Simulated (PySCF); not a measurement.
# NMR shielding calculation of C4H9F3N2

The run: NMR shielding calculation of C4H9F3N2, SMILES CNN(C)CC(F)(F)F. Method and program: GIAO PBE0/pcSseg-1 NMR shielding, non-relativistic, gas phase (PySCF 2.14.0).

The geometry comes from this level: GFN2-xTB. Figures and captions count atoms from 1; the log counts them from 0 in places.

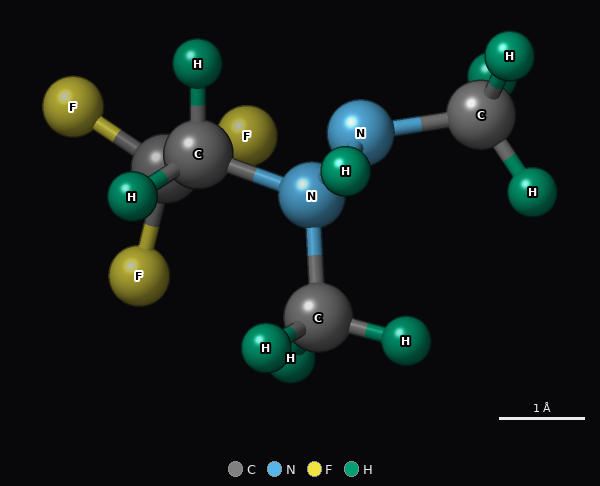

Fig. 1: The input geometry (ball-and-stick view, seen at a tilt). Bond lengths as drawn: C–C 1.52 Å, C–F 1.33 to 1.34 Å, C–H 1.09 to 1.10 Å, C–N 1.45 Å, H–N 1.02 Å and N–N 1.41 Å.

Input file:
```
{"job": {"kind": "nmr", "xc": "PBE0", "basis": "pcSseg-1", "pop": false}, "charge": 0, "multiplicity": 1}
C     -2.344910     0.538021     0.252370
N     -1.199950     0.762056    -0.605829
N     -0.110189    -0.072770    -0.266711
C     -0.131280    -1.373625    -0.907268
C      1.130818     0.648787    -0.459940
C      2.209390     0.169006     0.502407
F      1.770211     0.030351     1.754894
F      3.234221     1.038989     0.543590
F      2.746532    -1.011050     0.150749
H     -3.079445     1.312266     0.039058
H     -2.009873     0.633786     1.282837
H     -2.818844    -0.444042     0.126769
H     -1.460879     0.656642    -1.589723
H      0.651951    -1.998864    -0.486882
H     -1.090433    -1.846444    -0.704135
H      0.011756    -1.303542    -1.997093
H      1.541878     0.566637    -1.480887
H      0.940287     1.700115    -0.232511
```

The first line tells a small driver script what to run in PySCF; the rest is the geometry in Å.

Run as:
```bash
OMP_NUM_THREADS=1 python <driver script> task.json out
```

What the program printed:
```
coarse grid: 15312 points
cycle   1  E = -565.9878629655  dE =  1.232e+00  |g| = 8.913e-01  |ddm| = 3.605e+00
cycle   2  E = -565.8774799419  dE =  1.104e-01  |g| = 1.272e+00  |ddm| = 1.110e+00
cycle   3  E = -566.1254419599  dE = -2.480e-01  |g| = 7.588e-02  |ddm| = 6.261e-01
cycle   4  E = -566.1263776263  dE = -9.357e-04  |g| = 3.326e-02  |ddm| = 8.321e-02
cycle   5  E = -566.1266127660  dE = -2.351e-04  |g| = 6.750e-03  |ddm| = 2.801e-02
cycle   6  E = -566.1266215748  dE = -8.809e-06  |g| = 2.337e-03  |ddm| = 7.013e-03
final grid: 149976 points
cycle   7  E = -566.1951030671  dE = -5.756e-05  |g| = 9.464e-03  |ddm| = 2.967e-02
cycle   8  E = -566.1950921510  dE =  1.092e-05  |g| = 1.226e-02  |ddm| = 1.786e-02
cycle   9  E = -566.1951233067  dE = -3.116e-05  |g| = 1.256e-03  |ddm| = 9.950e-03
cycle  10  E = -566.1951235877  dE = -2.809e-07  |g| = 2.560e-04  |ddm| = 9.189e-04
cycle  11  E = -566.1951235995  dE = -1.177e-08  |g| = 8.099e-05  |ddm| = 1.914e-04
cycle  12  E = -566.1951236004  dE = -9.177e-10  |g| = 2.500e-05  |ddm| = 5.944e-05
```

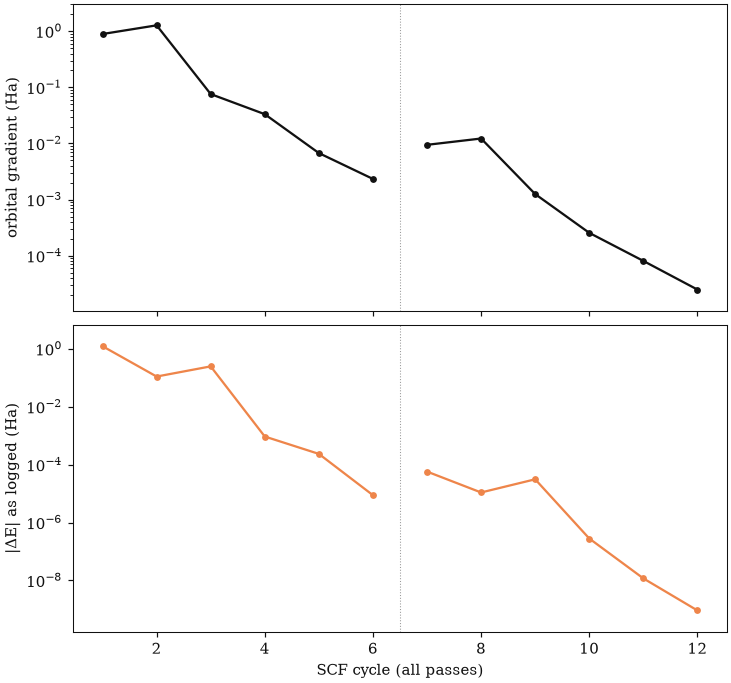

Fig. 2: Convergence of the self-consistent field: orbital gradient and size of the energy change against the SCF cycle. The dotted line marks the change from a coarse to the final integration grid. The first 6 cycles use a coarse grid, the final grid takes over at cycle 7, and the field converges after 12 cycles in all.

```
converged SCF energy = -566.1951236004

GIAO shielding tensors (ppm)
atom      isotropic    diamagn.    paramagn.     s11        s22        s33       span
  0 C      147.584     244.393     -96.810    122.990    134.839    184.922     61.932
  1 N      148.883     318.118    -169.235     81.239    121.419    243.991    162.752
  2 N      175.210     323.083    -147.872    127.534    146.216    251.881    124.346
  3 C      145.153     248.424    -103.271    115.053    135.576    184.829     69.776
  4 C      117.952     248.273    -130.321     92.265    105.982    155.608     63.343
  5 C       52.975     243.407    -190.432     49.620     52.416     56.888      7.268
  6 F      259.431     476.104    -216.672    174.551    267.016    336.728    162.177
  7 F      253.743     469.178    -215.436    165.568    249.657    346.004    180.436
  8 F      253.982     474.348    -220.366    171.272    251.874    338.801    167.528
  9 H       29.014      28.178       0.837     24.605     26.437     36.001     11.395
 10 H       28.862      29.947      -1.085     24.648     27.826     34.113      9.465
 11 H       28.786      29.842      -1.057     24.077     27.270     35.010     10.934
 12 H       30.108      33.715      -3.607     22.727     30.082     37.514     14.787
 13 H       28.770      31.257      -2.487     23.333     28.802     34.175     10.841
 14 H       28.809      31.712      -2.903     24.213     27.509     34.703     10.490
 15 H       30.058      31.091      -1.033     26.982     27.213     35.980      8.998
 16 H       28.761      30.066      -1.304     25.343     28.949     31.992      6.649
 17 H       28.027      30.403      -2.377     23.733     28.871     31.476      7.744
```

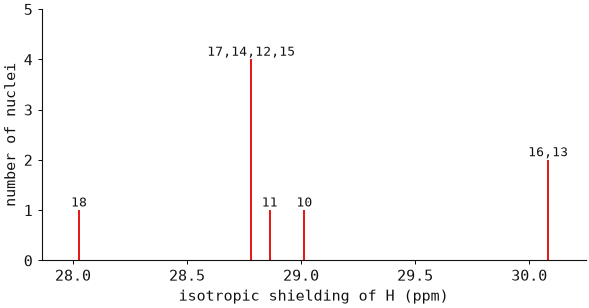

Fig. 3: Isotropic shieldings of the hydrogen nuclei in this fixed geometry, labelled by atom number; shielding grows to the right, so chemical shift grows to the left. The least shielded is H18 (28.0 ppm), the most shielded H13 (30.1 ppm).

Summary:

| quantity | value |
| --- | --- |
| outcome | converged |
| total energy | −566.195124 hartree |
| HOMO | −6.95 eV |
| LUMO | 1.25 eV |
| dipole moment | 3.28 D |
| isotropic shielding, C | 53.0 to 147.6 ppm |
| isotropic shielding, N | 148.9 to 175.2 ppm |
| isotropic shielding, F | 253.7 to 259.4 ppm |
| isotropic shielding, H | 28.0 to 30.1 ppm |
| hardware | 1 CPU thread, shared host |
| wall time | 34 s |
| peak memory | 0.95 GiB |

Notes:

Settings chosen away from the usual ones: PBE0/pcSseg-1.

Hardware: one thread of Intel Xeon Platinum 8488C. The machine was shared with other jobs.
